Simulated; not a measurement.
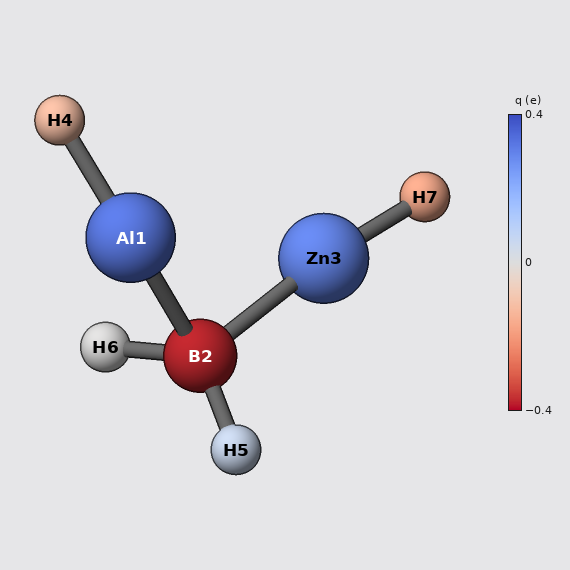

Atoms are coloured by their Mulliken charges. Computed geometry: PBE-D4/def2-SVP optimisation. No frequency run is at hand to confirm it as a minimum. Method: RKS PBE-D4/def2-SVP.

Q: Which atom carries the highest charge (most positive or least negative)?

A: Al1 (0.31 e).

Q: And the lowest?

A: B2 (−0.37 e).

List the Mulliken charges.

| atom | value (e) |
| --- | --- |
| Al1 | 0.31 |
| B2 | −0.37 |
| Zn3 | 0.29 |
| H4 | −0.11 |
| H5 | 0.05 |
| H6 | 0.00 |
| H7 | −0.16 |

Mulliken values depend strongly on the basis set and can even reverse the polarity of a bond.

Timing: the run behind this (7 atoms in its input) took 36 s of wall time on 2 threads of Arm Neoverse V1. The host was shared, so the time is rough. The program was a development build.
